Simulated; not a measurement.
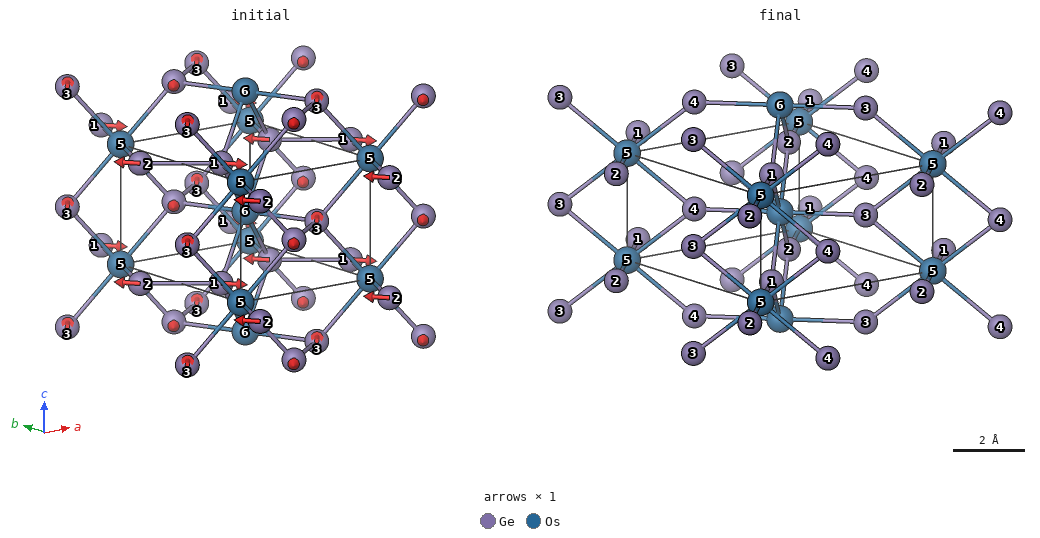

The structure of solid Ge₂Os (built on the marcasite_58 type) (coarse preliminary run) before (left) and after (right) a relaxation, at one scale. The red arrows give the displacements (the part carried along by the change of the cell is left out), at their true length.

The picture is a ball-and-stick view of the cell of the calculation, seen from a free direction.

Case: marcasite type (Pnnm, No. 58).

Method: DFT PBE, scalar-relativistic, plane waves, PAW.

Input
```yaml
crystal:
  lattice:
    - [4.5960583771, 0.0, 0.0]
    - [0.0, 5.6094537804, 0.0]
    - [0.0, 0.0, 3.5017981569]
  atoms:
    - { symbol: Ge, position: [0.2004, 0.3787, 0.0] }
    - { symbol: Ge, position: [0.7996, 0.6213, 0.0] }
    - { symbol: Ge, position: [0.7004, 0.1213, 0.5] }
    - { symbol: Ge, position: [0.2996, 0.8787, 0.5] }
    - { symbol: Os, position: [0.0, 0.0, 0.0] }
    - { symbol: Os, position: [0.5, 0.5, 0.5] }
basis:
  ecutwfc: 420
kpoints:
  mp_grid: { grid: [4, 4, 6] }
hamiltonian:
  xc: pbe
scf:
  occupations: { method: gaussian, width: 0.1 }
  lower_state_search: "off"
output:
  forces: true
  stress: true
  eigenvalues: true
relax:
  adjacent_minimum: "off"
  f_tol: 0.04
  max_steps: 70
  cell: { stress_tol: 0.4 }
```

Launched with:
```bash
dft run input.yaml --threads 1 --pin off --max-ram 2560MiB --backend cpu --events-out ev --progress --plain --runs-dir out
```

Question: Describe what moved and what it gained.

Answer: The energy falls by 6.111 eV per cell of the calculation in 13 accepted moves (15 points after the start). The largest force component goes from 0.79 to 0.0057 eV/Å. The pressure goes from 52.26 to 0.04 GPa. The SCF was repeated twice at an unchanged geometry on a basis and grid sized afresh for the cell, which shifted the energy by 0.319 eV per cell of the calculation at most. The largest moves relative to the cell, 0.79 Å, are those of Ge1, Ge2, Ge3 and Ge4. Ge3 goes roughly along [1 1 0]. Os stays in place. Cell: a 4.596 → 6.116 Å (+33.1 %), b 5.609 → 6.240 Å (+11.2 %), c 3.502 → 3.116 Å (−11.0 %). Volume +31.7 %. Near-neighbour distances that change, for instance: Ge1–Ge2 2.290 → 4.390 Å, Ge1–Os6 2.329 → 2.473 Å, Ge1–Os5 2.315 → 2.447 Å. Bonds break: Ge1–Ge2 (2.29 → 4.39 Å), Ge3–Ge4 (2.29 → 4.39 Å). Among the angles between lasting bonds that change: Os5–Ge2–Os6 120.2° → 141.0°, Ge1–Os6–Ge2 82.5° → 101.9°, Os6–Ge2–Os6 97.5° → 78.1°. The space group stays Pnnm (No. 58).

Run time: the PBE cell relaxation behind this (6 atoms in its input) took 4.1 min of wall time on one thread of Intel Xeon Platinum 8259CL (Skylake/Cascade Lake), with a peak memory of 0.56 GiB. The host was shared with other jobs. The program was a development build.
